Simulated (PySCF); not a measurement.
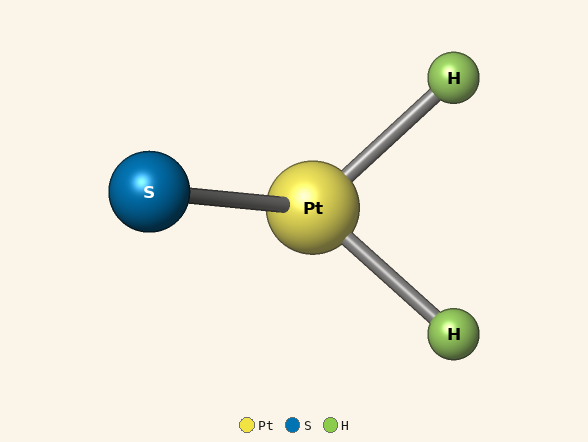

Rendered structure (ball-and-stick style). Every bond is drawn as one stick, whatever its order.

Charge 0, singlet. Computed geometry: PBE0/def2-TZVP with core potentials optimisation.

Description:

Formula H2PtS. This geometry has Cs symmetry. Coordination: 1 Pt trigonal pyramidal.

The search tried a few shapes and spins; others may lie lower.

Run time: the calculation behind this (4 atoms in its input) took 17 s of wall time on 4 threads (processor not recorded).
